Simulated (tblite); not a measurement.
# Run report: C5H9FO3Si, geometry relaxation (part 1 of 3)

System: C5H9FO3Si.
Method: GFN2-xTB geometry optimisation, gas phase (tblite 0.8.0).

It belongs to a series of runs on one base structure; here: SiH2 inserted into a C-C bond.

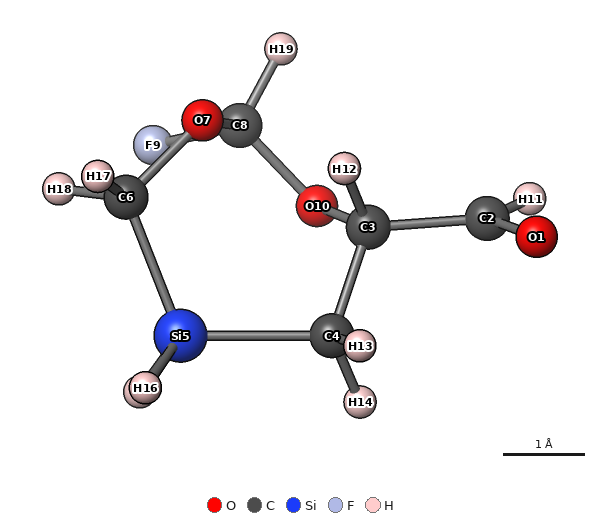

*The starting structure (ball-and-stick view, seen at a tilt; atoms are numbered from 1 in the order of the input).*

**Key numbers**

- outcome: converged
- total energy: −923.4479 eV
- hardware: 1 CPU thread, shared host
- wall time: 0.9 s
- peak memory: 0.18 GiB

**Input file**
```
{"job": {"kind": "relax", "xc": "GFN2-xTB", "basis": "xTB"}, "charge": 0, "multiplicity": 1}
O      3.219300     0.237100     0.940400
C      2.474200     0.876100     0.156800
C      1.076900     0.368800     0.093800
C      0.994800    -1.061600    -0.335100
Si    -0.823100    -1.558500    -0.393800
C     -1.879600    -0.379800     0.568600
O     -1.210500     0.789600     0.904700
C     -0.862000     1.583700    -0.155000
F     -1.925800     1.601900    -1.038800
O      0.288500     1.106900    -0.780800
H      2.848600     1.699400    -0.391400
H      0.690600     0.417200     1.144600
H      1.454500    -1.671800     0.471500
H      1.468000    -1.257100    -1.315000
H     -1.258000    -1.550600    -1.802200
H     -0.983300    -2.879300     0.222800
H     -2.187800    -0.850400     1.540400
H     -2.777600    -0.095700    -0.007500
H     -0.617400     2.633100     0.168600
```

The first line tells a small driver script what to run in tblite; the rest is the geometry in Å.

Run as:
```bash
OMP_NUM_THREADS=1 python <driver script> task.json out
```

**Output**
```
step      E/eV     max force
  0    -922.51631    5.045
  1    -922.76237    5.842
  2    -922.96651    1.197
  3    -923.03692    0.827
  4    -923.14898    0.493
  5    -923.17508    0.437
  6    -923.20710    0.363
  7    -923.22231    0.429
  8    -923.24020    0.402
  9    -923.25603    0.307
 10    -923.26963    0.234
 11    -923.27975    0.226
 12    -923.28880    0.215
 13    -923.29689    0.192
 14    -923.30329    0.151
 15    -923.30807    0.127
 16    -923.31235    0.172
 17    -923.31611    0.163
 18    -923.31861    0.118
 19    -923.32008    0.089
 20    -923.32130    0.082
 21    -923.32280    0.100
 22    -923.32459    0.101
 23    -923.32635    0.091
 24    -923.32793    0.094
 25    -923.32948    0.092
 26    -923.33127    0.109
 27    -923.33340    0.123
 28    -923.33592    0.145
 29    -923.33919    0.175
 30    -923.34388    0.192
 31    -923.35002    0.258
 32    -923.35684    0.250
 33    -923.36412    0.218
 34    -923.37134    0.195
 35    -923.37780    0.208
 36    -923.38315    0.185
 37    -923.38693    0.159
 38    -923.38946    0.201
 39    -923.39194    0.129
 40    -923.39510    0.129
 41    -923.40092    0.134
 42    -923.40289    0.138
 43    -923.40569    0.092
 44    -923.40785    0.107
 45    -923.41020    0.106
 46    -923.41204    0.089
 47    -923.41352    0.081
 48    -923.41469    0.082
 49    -923.41596    0.110
 50    -923.41735    0.105
 51    -923.41875    0.088
 52    -923.41992    0.073
 53    -923.42084    0.068
 54    -923.42158    0.076
 55    -923.42227    0.082
 56    -923.42286    0.064
 57    -923.42338    0.060
 58    -923.42384    0.053
 59    -923.42430    0.052
 60    -923.42482    0.065
 61    -923.42545    0.081
 62    -923.42621    0.078
 63    -923.42704    0.064
 64    -923.42780    0.065
 65    -923.42849    0.062
 66    -923.42915    0.068
 67    -923.42988    0.081
 68    -923.43062    0.073
 69    -923.43141    0.071
 70    -923.43221    0.072
 71    -923.43318    0.072
 72    -923.43410    0.073
 73    -923.43492    0.076
 74    -923.43558    0.076
 75    -923.43634    0.081
 76    -923.43721    0.071
 77    -923.43812    0.064
 78    -923.43900    0.060
 79    -923.43980    0.060
 80    -923.44045    0.081
 81    -923.44095    0.068
 82    -923.44147    0.077
 83    -923.44203    0.073
 84    -923.44271    0.056
 85    -923.44311    0.042
 86    -923.44354    0.037
 87    -923.44377    0.039
 88    -923.44400    0.043
 89    -923.44426    0.057
 90    -923.44459    0.052
 91    -923.44490    0.052
 92    -923.44516    0.054
 93    -923.44537    0.066
 94    -923.44561    0.050
 95    -923.44582    0.035
 96    -923.44599    0.028
 97    -923.44611    0.036
 98    -923.44623    0.045
 99    -923.44639    0.033
100    -923.44658    0.032
101    -923.44677    0.041
102    -923.44689    0.036
103    -923.44699    0.031
104    -923.44712    0.026
105    -923.44730    0.028
106    -923.44745    0.036
107    -923.44757    0.038
108    -923.44766    0.019
109    -923.44772    0.016
110    -923.44777    0.016
111    -923.44779    0.015
112    -923.44781    0.017
113    -923.44783    0.012
114    -923.44786    0.011
115    -923.44788    0.010
```

**Trajectory as extended XYZ (Å, eV, eV/Å), 26 of the 116 frames kept, from step=0 to step=115**
```
19
Properties=species:S:1:pos:R:3:forces:R:3 step=0 energy=-922.51631
O     3.2193    0.2371    0.9404   -1.2160   1.9720  -2.0570
C     2.4742    0.8761    0.1568    1.9340  -3.2940   3.2950
C     1.0769    0.3688    0.0938    0.4670   0.3840   0.2200
C     0.9948   -1.0616   -0.3351    0.4720  -1.6410   0.5140
Si   -0.8231   -1.5585   -0.3938    0.2000  -1.2610  -1.3520
C    -1.8796   -0.3798    0.5686   -1.6270  -0.7330   0.6340
O    -1.2105    0.7896    0.9047   -0.0740   2.3480   0.8040
C    -0.8620    1.5837   -0.1550   -0.0790  -0.1880   0.2530
F    -1.9258    1.6019   -1.0388    1.0750   0.4350   0.0680
O     0.2885    1.1069   -0.7808   -1.1800   0.8330  -0.8430
H     2.8486    1.6994   -0.3914    0.1090   0.8900  -0.7320
H     0.6906    0.4172    1.1446    0.3660   0.1430  -0.5940
H     1.4545   -1.6718    0.4715    0.2490   0.1920  -0.7450
H     1.4680   -1.2571   -1.3150    0.0470   0.2120   0.6620
H    -1.2580   -1.5506   -1.8022    0.0060  -0.0130   0.1160
H    -0.9833   -2.8793    0.2228    0.0100  -0.0220  -0.0420
H    -2.1878   -0.8504    1.5404    0.0850   0.6410  -0.6910
H    -2.7776   -0.0957   -0.0075   -0.0600  -0.3610   0.4240
H    -0.6174    2.6331    0.1686   -0.7830  -0.5370   0.0670
19
Properties=species:S:1:pos:R:3:forces:R:3 step=5 energy=-923.17508
O     3.2935    0.2696    0.9359    0.1020   0.1230  -0.1260
C     2.5272    0.8226    0.1982   -0.2370  -0.1260  -0.1620
C     1.0908    0.3557    0.0677    0.2390  -0.1080   0.3500
C     0.9974   -1.1167   -0.3119    0.2040  -0.1480   0.0480
Si   -0.8316   -1.6102   -0.4465   -0.0720   0.2070   0.1490
C    -1.8997   -0.3730    0.5819   -0.2670  -0.0970   0.0530
O    -1.2931    0.8859    0.9463    0.0050  -0.0610  -0.3360
C    -0.8695    1.5939   -0.1265   -0.0410   0.0810  -0.0790
F    -1.8536    1.6497   -1.0668   -0.0320   0.1250  -0.2770
O     0.2550    1.1123   -0.7942    0.0360  -0.0680   0.3570
H     2.8128    1.6983   -0.4068   -0.0330   0.0340  -0.0600
H     0.7104    0.4408    1.0949   -0.0340   0.0690   0.0840
H     1.5220   -1.6989    0.4446    0.0950  -0.0370  -0.1020
H     1.4965   -1.2500   -1.2673    0.1330  -0.1230  -0.0680
H    -1.2712   -1.5545   -1.8360   -0.0360  -0.0370  -0.0650
H    -0.9881   -2.9049    0.2203   -0.0710  -0.0560  -0.0880
H    -2.2017   -0.8095    1.5348    0.0510   0.0810   0.0130
H    -2.8142   -0.1279    0.0287   -0.0340  -0.1470   0.0880
H    -0.6928    2.6262    0.1952   -0.0080   0.2880   0.2210
19
Properties=species:S:1:pos:R:3:forces:R:3 step=9 energy=-923.25603
O     3.3415    0.3001    0.9035    0.0070  -0.0140  -0.1510
C     2.5298    0.8096    0.1816    0.0870   0.1270   0.1350
C     1.1038    0.3266    0.1100   -0.1670   0.1350  -0.0160
C     1.0223   -1.1456   -0.3036   -0.0820   0.1150   0.0320
Si   -0.8372   -1.5964   -0.4416    0.1260  -0.0950  -0.0420
C    -1.9304   -0.3775    0.5825    0.0670   0.0630  -0.0570
O    -1.3386    0.9004    0.9091   -0.1700   0.0390   0.0970
C    -0.8772    1.6219   -0.1335    0.0640  -0.0940   0.0480
F    -1.8180    1.6959   -1.1279    0.1880   0.0710   0.0110
O     0.2639    1.1050   -0.7430    0.0840   0.0960  -0.1160
H     2.7818    1.6943   -0.4280   -0.1180  -0.0200  -0.1510
H     0.7115    0.4516    1.1259    0.0680  -0.2130   0.2110
H     1.5713   -1.7326    0.4287   -0.0490  -0.0870   0.0350
H     1.5305   -1.2729   -1.2627   -0.0740   0.0460   0.0630
H    -1.2778   -1.5622   -1.8450    0.0640   0.0280   0.1540
H    -1.0068   -2.9145    0.1937   -0.0560   0.0890  -0.0940
H    -2.1991   -0.7856    1.5563    0.0550   0.0010   0.0120
H    -2.8585   -0.1684    0.0477   -0.1260  -0.0710  -0.0400
H    -0.7225    2.6595    0.2387    0.0330  -0.2150  -0.1300
19
Properties=species:S:1:pos:R:3:forces:R:3 step=14 energy=-923.30329
O     3.3837    0.3177    0.8462    0.0730   0.0580  -0.0020
C     2.5275    0.8282    0.1825    0.0150  -0.0750  -0.1150
C     1.1031    0.3310    0.1560    0.0500  -0.1070   0.0700
C     1.0300   -1.1383   -0.2804   -0.0320  -0.0580   0.0270
Si   -0.8229   -1.5872   -0.4328   -0.0860   0.0160  -0.0210
C    -1.9481   -0.3776    0.5717   -0.0140  -0.0420   0.0230
O    -1.4014    0.9178    0.8861    0.0570   0.0250  -0.0560
C    -0.8716    1.6206   -0.1338   -0.0160   0.0880  -0.0430
F    -1.7538    1.7385   -1.1752   -0.0110  -0.0850  -0.0400
O     0.2861    1.1119   -0.7074   -0.0560  -0.0990   0.0840
H     2.7274    1.6875   -0.4818   -0.0380   0.0180  -0.0150
H     0.7278    0.4031    1.1867   -0.0160   0.0260   0.0050
H     1.5775   -1.7630    0.4248   -0.0770   0.0740   0.0890
H     1.5300   -1.2652   -1.2421   -0.0400   0.1400  -0.0040
H    -1.2656   -1.5565   -1.8253    0.0470   0.0640  -0.0560
H    -1.0375   -2.9112    0.1560   -0.0110  -0.0180   0.0260
H    -2.1792   -0.7725    1.5614   -0.0010  -0.0880  -0.0080
H    -2.9029   -0.2212    0.0556    0.0640  -0.0410  -0.0220
H    -0.7201    2.6456    0.2443    0.0930   0.1030   0.0590
19
Properties=species:S:1:pos:R:3:forces:R:3 step=18 energy=-923.31861
O     3.4153    0.3389    0.8156    0.0000   0.0440  -0.0660
C     2.5321    0.8229    0.1672   -0.0180  -0.0010   0.0410
C     1.1082    0.3183    0.1842   -0.0790   0.0200  -0.0010
C     1.0223   -1.1414   -0.2638   -0.0090  -0.0110   0.0100
Si   -0.8309   -1.5835   -0.4338    0.0260  -0.0310  -0.0490
C    -1.9518   -0.3799    0.5706    0.0260   0.0130   0.0000
O    -1.4259    0.9297    0.8729   -0.0060  -0.0160   0.0670
C    -0.8685    1.6284   -0.1353    0.0250  -0.0530   0.0350
F    -1.7250    1.7415   -1.2001    0.0080   0.0180   0.0370
O     0.2875    1.0950   -0.6821    0.0150  -0.0050  -0.0650
H     2.6928    1.6833   -0.5090   -0.0090  -0.0450  -0.0140
H     0.7351    0.3860    1.2134    0.0150   0.0950   0.0690
H     1.5634   -1.7645    0.4436    0.0010  -0.0510   0.0310
H     1.5193   -1.2315   -1.2299    0.0080  -0.0350   0.0090
H    -1.2499   -1.5380   -1.8326    0.0310   0.0550  -0.0570
H    -1.0535   -2.9133    0.1459   -0.0080   0.0290   0.0000
H    -2.1703   -0.7840    1.5594    0.0020  -0.0070   0.0160
H    -2.9087   -0.2520    0.0550   -0.0050   0.0270  -0.0160
H    -0.7016    2.6534    0.2516   -0.0220  -0.0450  -0.0470
19
Properties=species:S:1:pos:R:3:forces:R:3 step=23 energy=-923.32635
O     3.4299    0.3553    0.7890   -0.0080  -0.0440   0.0520
C     2.5237    0.8231    0.1625    0.0560   0.0090  -0.0690
C     1.1018    0.3153    0.2021    0.0600  -0.0010  -0.0020
C     1.0187   -1.1456   -0.2465   -0.0030  -0.0070   0.0380
Si   -0.8321   -1.5820   -0.4486   -0.0010   0.0330   0.0010
C    -1.9487   -0.3832    0.5703   -0.0120  -0.0140  -0.0140
O    -1.4275    0.9261    0.8797    0.0330  -0.0120  -0.0350
C    -0.8646    1.6185   -0.1302   -0.0330   0.0380  -0.0260
F    -1.7183    1.7424   -1.1960   -0.0540  -0.0420   0.0060
O     0.2861    1.0794   -0.6788   -0.0410  -0.0250   0.0270
H     2.6702    1.6697   -0.5303   -0.0410   0.0440  -0.0610
H     0.7409    0.4127    1.2360   -0.0160  -0.0160  -0.0430
H     1.5519   -1.7779    0.4599   -0.0020  -0.0110   0.0040
H     1.5174   -1.2284   -1.2141    0.0340  -0.0320   0.0780
H    -1.2290   -1.5076   -1.8571    0.0380   0.0230   0.0430
H    -1.0647   -2.9071    0.1414   -0.0140   0.0300  -0.0610
H    -2.1656   -0.7932    1.5578   -0.0060  -0.0080  -0.0160
H    -2.9046   -0.2535    0.0520   -0.0100   0.0230   0.0180
H    -0.6952    2.6451    0.2434    0.0170   0.0140   0.0600
19
Properties=species:S:1:pos:R:3:forces:R:3 step=28 energy=-923.33592
O     3.4406    0.3695    0.7615   -0.0230   0.1010  -0.1010
C     2.5264    0.8252    0.1367   -0.0820  -0.0080   0.0360
C     1.1062    0.3152    0.2176   -0.0320  -0.0160  -0.0450
C     1.0181   -1.1523   -0.2072    0.0600  -0.0200  -0.0210
Si   -0.8280   -1.5630   -0.4636    0.0020   0.0410   0.0400
C    -1.9496   -0.3865    0.5652   -0.0360   0.0440   0.0330
O    -1.4219    0.9164    0.8867   -0.0440   0.0320   0.0460
C    -0.8679    1.6098   -0.1267    0.0150  -0.0420   0.0360
F    -1.7328    1.7285   -1.1832    0.0220   0.0300   0.0290
O     0.2730    1.0513   -0.6774    0.0040   0.0070  -0.0170
H     2.6326    1.6618   -0.5813    0.1110  -0.0600   0.0340
H     0.7472    0.4410    1.2489    0.0370  -0.0460  -0.0390
H     1.5350   -1.8022    0.4935   -0.0170   0.0640   0.1240
H     1.5343   -1.2447   -1.1621    0.0570  -0.0370  -0.0380
H    -1.1838   -1.4543   -1.8759    0.0020   0.0200  -0.0300
H    -1.0871   -2.8881    0.1046   -0.0230  -0.0660  -0.0570
H    -2.1619   -0.8090    1.5479   -0.0150  -0.0080  -0.0020
H    -2.9069   -0.2430    0.0547   -0.0200  -0.0110   0.0010
H    -0.6833    2.6335    0.2527   -0.0190  -0.0250  -0.0260
19
Properties=species:S:1:pos:R:3:forces:R:3 step=32 energy=-923.35684
O     3.4622    0.4307    0.6777   -0.0510  -0.0030   0.0280
C     2.5103    0.8351    0.0745    0.1030   0.0390  -0.0100
C     1.1049    0.3086    0.2252    0.1500  -0.0260   0.0520
C     1.0357   -1.1784   -0.1302   -0.0500   0.0100  -0.0660
Si   -0.8146   -1.5106   -0.4836   -0.0430  -0.0970  -0.0870
C    -1.9663   -0.3775    0.5664    0.0250  -0.1460   0.0150
O    -1.4312    0.9111    0.9197   -0.0030  -0.0620  -0.0680
C    -0.8733    1.5835   -0.1061   -0.0630   0.0340   0.0140
F    -1.7576    1.7066   -1.1446    0.0300   0.1320   0.0010
O     0.2385    0.9911   -0.6834   -0.0820  -0.0790   0.2080
H     2.5939    1.6298   -0.6891   -0.0060   0.0130  -0.0440
H     0.7747    0.4679    1.2598   -0.0110   0.0070  -0.0240
H     1.4901   -1.8212    0.6256   -0.0650   0.2410  -0.0180
H     1.6026   -1.3027   -1.0537    0.0130  -0.1620   0.0260
H    -1.0786   -1.3280   -1.9101   -0.0240   0.0300   0.0220
H    -1.1468   -2.8646   -0.0183    0.0170   0.0110  -0.0590
H    -2.1640   -0.8486    1.5283   -0.0630   0.0490   0.0660
H    -2.9288   -0.2245    0.0629    0.0890  -0.0260   0.0370
H    -0.6615    2.6008    0.2716    0.0350   0.0350  -0.0920
19
Properties=species:S:1:pos:R:3:forces:R:3 step=37 energy=-923.38693
O     3.4823    0.4931    0.6090    0.0320   0.0130   0.0440
C     2.5107    0.8507    0.0100   -0.0980  -0.0280  -0.0130
C     1.1200    0.3020    0.2331   -0.0860   0.0030  -0.0500
C     1.0430   -1.1957   -0.0758    0.0080   0.0120   0.0550
Si   -0.8030   -1.4815   -0.5160    0.0110   0.0620   0.0480
C    -1.9744   -0.3986    0.5732    0.0170   0.0350   0.0370
O    -1.4560    0.8967    0.9416    0.0310   0.0170  -0.0060
C    -0.8872    1.5655   -0.0781    0.0300   0.0140  -0.0260
F    -1.7660    1.7285   -1.1165   -0.0040   0.0460  -0.0040
O     0.1932    0.9251   -0.6590    0.0520   0.1090  -0.1040
H     2.5584    1.6010   -0.8016   -0.0150  -0.0180  -0.0100
H     0.8089    0.4794    1.2709    0.0640   0.0270  -0.0180
H     1.4327   -1.7777    0.7541   -0.0360  -0.0370   0.0350
H     1.6700   -1.4073   -0.9439   -0.0600  -0.0400   0.0490
H    -0.9937   -1.2051   -1.9338   -0.0650   0.0130  -0.0630
H    -1.1967   -2.8467   -0.1590    0.0430  -0.0760  -0.0160
H    -2.1828   -0.8723    1.5325    0.0260  -0.0120   0.0060
H    -2.9355   -0.2288    0.0764    0.0380  -0.1210  -0.0530
H    -0.6335    2.5810    0.2754    0.0130  -0.0190   0.0900
19
Properties=species:S:1:pos:R:3:forces:R:3 step=41 energy=-923.40092
O     3.4784    0.5172    0.6000   -0.1180   0.0300  -0.0500
C     2.5029    0.8489   -0.0116    0.1070   0.0300  -0.0110
C     1.1155    0.3040    0.2207    0.0770   0.0360   0.0020
C     1.0354   -1.1987   -0.0496   -0.0780  -0.0390  -0.0130
Si   -0.8012   -1.4705   -0.5248   -0.0180  -0.1080  -0.0700
C    -1.9659   -0.4052    0.5828    0.0170  -0.0460  -0.0790
O    -1.4527    0.8932    0.9434   -0.0240  -0.0220  -0.0410
C    -0.8858    1.5673   -0.0754    0.0210   0.0170   0.0210
F    -1.7707    1.7536   -1.1049    0.0230   0.0290   0.0320
O     0.1898    0.9310   -0.6717    0.0180  -0.0220   0.0470
H     2.5441    1.5857   -0.8375    0.0130  -0.0470   0.0050
H     0.8334    0.4935    1.2640   -0.0610   0.0680  -0.0320
H     1.3984   -1.7609    0.8052   -0.0550  -0.0310   0.0510
H     1.6727   -1.4578   -0.8947    0.0020   0.0250   0.0000
H    -0.9888   -1.1645   -1.9475   -0.0290  -0.0330   0.1270
H    -1.1929   -2.8548   -0.2105    0.0570   0.0640  -0.0360
H    -2.1833   -0.8811    1.5394    0.0740   0.0220  -0.0090
H    -2.9205   -0.2635    0.0664   -0.0170   0.0170   0.0130
H    -0.6185    2.5719    0.2989   -0.0100   0.0100   0.0420
19
Properties=species:S:1:pos:R:3:forces:R:3 step=46 energy=-923.41204
O     3.4825    0.5603    0.5630    0.0310   0.0120  -0.0090
C     2.4995    0.8537   -0.0526   -0.0130  -0.0630   0.0220
C     1.1205    0.3054    0.2225   -0.0210  -0.0090   0.0280
C     1.0210   -1.2090   -0.0036    0.0360   0.0540  -0.0010
Si   -0.7949   -1.4685   -0.5456    0.0120   0.0580   0.0510
C    -1.9599   -0.4233    0.5711   -0.0380   0.0200   0.0140
O    -1.4677    0.8816    0.9361    0.0410  -0.0110   0.0190
C    -0.8794    1.5664   -0.0616   -0.0300   0.0020  -0.0090
F    -1.7566    1.7923   -1.0891    0.0140   0.0310  -0.0290
O     0.1852    0.9209   -0.6667   -0.0310   0.0080   0.0060
H     2.5162    1.5538   -0.9084    0.0380  -0.0200  -0.0190
H     0.8492    0.5313    1.2616   -0.0090   0.0260  -0.0100
H     1.3328   -1.7579    0.8836   -0.0530   0.0530  -0.0480
H     1.6832   -1.5047   -0.8168    0.0330   0.0110   0.0310
H    -0.9738   -1.1078   -1.9459   -0.0210  -0.0330  -0.0780
H    -1.1909   -2.8541   -0.2940    0.0090  -0.0870   0.0160
H    -2.1551   -0.8912    1.5358    0.0240  -0.0630  -0.0280
H    -2.9213   -0.2985    0.0642   -0.0340   0.0300   0.0230
H    -0.6002    2.5585    0.3390    0.0140  -0.0190   0.0220
19
Properties=species:S:1:pos:R:3:forces:R:3 step=51 energy=-923.41875
O     3.4829    0.5731    0.5597    0.0210  -0.0510   0.0310
C     2.5015    0.8461   -0.0668   -0.0280   0.0710  -0.0360
C     1.1178    0.3152    0.2181   -0.0200   0.0110  -0.0240
C     1.0114   -1.1982    0.0071   -0.0220  -0.0190   0.0050
Si   -0.7968   -1.4685   -0.5569   -0.0040  -0.0280  -0.0540
C    -1.9607   -0.4293    0.5663    0.0120  -0.0260  -0.0150
O    -1.4591    0.8696    0.9401   -0.0630  -0.0010  -0.0310
C    -0.8799    1.5673   -0.0552    0.0340  -0.0040   0.0150
F    -1.7537    1.8201   -1.0785   -0.0200  -0.0050   0.0520
O     0.1773    0.9226   -0.6725    0.0450   0.0380  -0.0300
H     2.5271    1.5265   -0.9389    0.0070  -0.0400  -0.0360
H     0.8471    0.5658    1.2507    0.0210  -0.0300   0.0370
H     1.2809   -1.7353    0.9114    0.0280  -0.0070   0.0410
H     1.6973   -1.5188   -0.7761    0.0110   0.0320   0.0150
H    -0.9840   -1.1065   -1.9590    0.0030  -0.0430  -0.0190
H    -1.1695   -2.8726   -0.3191    0.0280   0.0830   0.0090
H    -2.1339   -0.9187    1.5243   -0.0360  -0.0020  -0.0040
H    -2.9277   -0.2959    0.0724   -0.0170   0.0070   0.0440
H    -0.5878    2.5470    0.3655    0.0000   0.0150  -0.0010
```

Hardware: one thread of Arm Neoverse V2. The machine was shared with other jobs.
